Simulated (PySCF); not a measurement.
**H₁₂In₃P₃: density, localisation and related maps**

```xyz
18

In   -0.1620   -1.3037   -2.4669
H    -1.1907   -2.6729   -2.2719
H     0.6536   -0.7460   -3.8808
P     1.6664   -1.3891   -0.5772
In    2.2593    0.5529    1.0963
H     3.4373   -0.0354    2.2103
H     2.2773    2.0062    0.1662
P    -0.1073    0.4471    2.2341
In   -2.3757    1.0161    1.0268
H    -3.4575   -0.3010    1.2854
H    -2.6331    2.7012    1.2928
P    -1.4091    0.7496   -1.4035
H     2.8814   -1.8104   -1.1789
H     1.4440   -2.5449    0.2173
H    -0.0494    1.2133    3.4277
H    -0.2166   -0.8341    2.8359
H    -2.4731    1.0776   -2.2857
H    -0.6011    1.8904   -1.6503
```

Geometry: PBE0-D3(BJ)/def2-SVP; core potentials replace the inner electrons of In.

Theory: CAM-B3LYP/def2-SVPD, SCF density, gas phase, scalar-relativistic core potentials on the heavy atoms (PySCF 2.14.0).

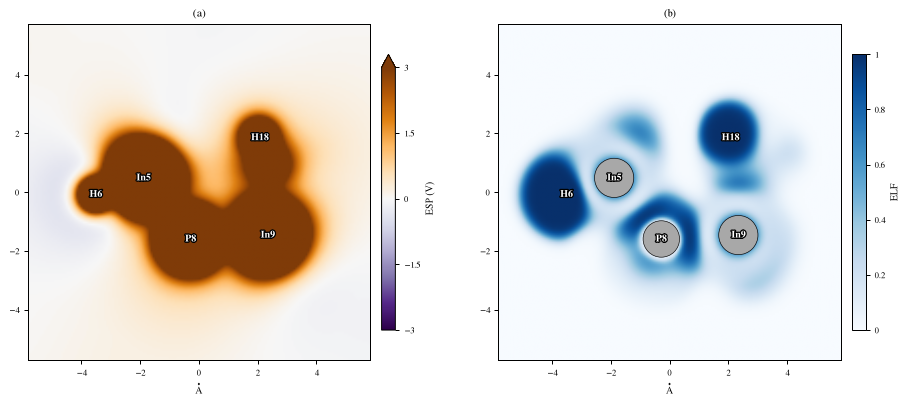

Figure 1. (a) electrostatic potential; (b) electron localisation function on the plane of atoms H6, In5 and P8. Grey discs cover the atomic cores in the ELF map.

Describe what can be read from this map.

- The section cuts through In, H and P sites.
- In–P (2.63 Å): the ELF peaks at about 0.95 in the valence shell of P, 1.0 Å from its nucleus, and drops to about 0.15 between the two atoms.
- In–H (1.72 Å): the ELF climbs to about 1 towards the hydrogen.
- In this plane, outside the dense part of the molecule, the potential is most negative (−0.4 V) near H6.

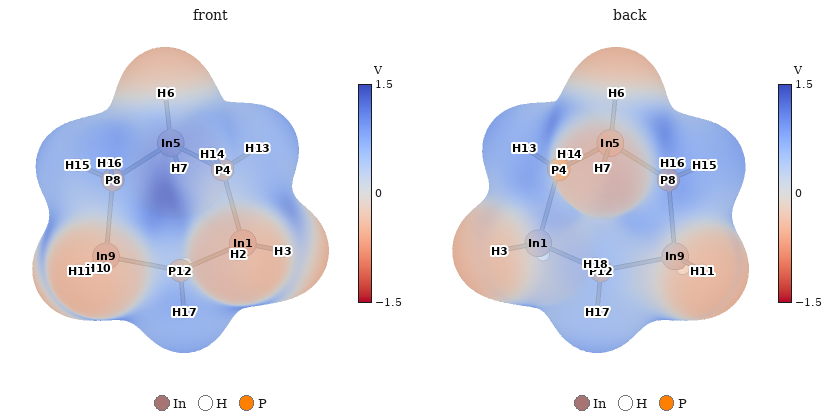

Figure 2. The molecular electrostatic potential painted on the density surface at 0.001 e/bohr³, seen from the front and from behind; the colour scale runs from red (negative) to blue (positive).

Which sites attract a positive test charge, and which a negative one?

A positive charge is drawn to the negative regions and a negative charge to the positive ones. The most negative region (about −0.4 V) lies over the H atoms, the most positive (about +1.2 V) over In1, P4, P8 and In9.

What dipole moment does the calculation give?

Its dipole moment is 0.79 D.

The TDDFT CAM-B3LYP/def2-SVPD run behind this (18 atoms in its input) took 4.7 min of wall time on one thread of Arm Neoverse N1, with a peak memory of 1.7 GiB. The host was shared with other jobs.
